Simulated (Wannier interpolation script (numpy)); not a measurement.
# Spin Hall conductance of a honeycomb Ge sheet capped with Cl on both sides

Honeycomb Ge sheet capped with Cl on both sides, a = 4.237 Å in the plane, relaxed without spin–orbit coupling. The sum runs over 144 × 144 × 1 k-points of a Wannier model, built from a PBE run with spin–orbit coupling in the unnamed code on 4 × 4 × 1 points, with Fermi occupations at 300 K. The spin points along the normal z, the current along x and the field along y; exchanging x and y turns the sign.

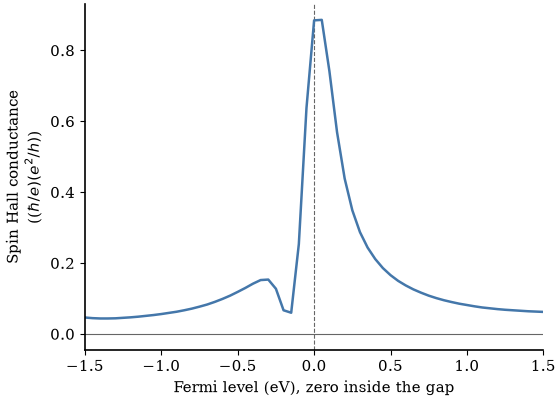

With the Fermi level in the gap the spin Hall conductance is 0.88 (ħ/e)(e²/h). The Z₂ index of the filled bands is 1, so at this level of theory the sheet is a quantum spin Hall insulator. If the spin along the normal were conserved, the plateau would lie at exactly 1 in size; spin–orbit mixing and small errors of the model move it. Functionals of this kind can err on the order of bands near so small a gap, so a hybrid functional may find an ordinary insulator. The shift moves the filling alone; the bands stay those of the pure crystal. The sum holds the intrinsic contribution only, without scattering. Whether such a sheet can be made isn't tested here.

Unless a measurement is named, the values are calculated.

The run (Wannier interpolation script, sums over meshes up to 144×144×1, PBE, spin-orbit, GeCl, 4 atoms, k-mesh 4×4×1, cutoff 420 eV) took 7.4 s on 4 threads of Arm Neoverse V1, shared host. The earlier runs whose files it reads are not counted.
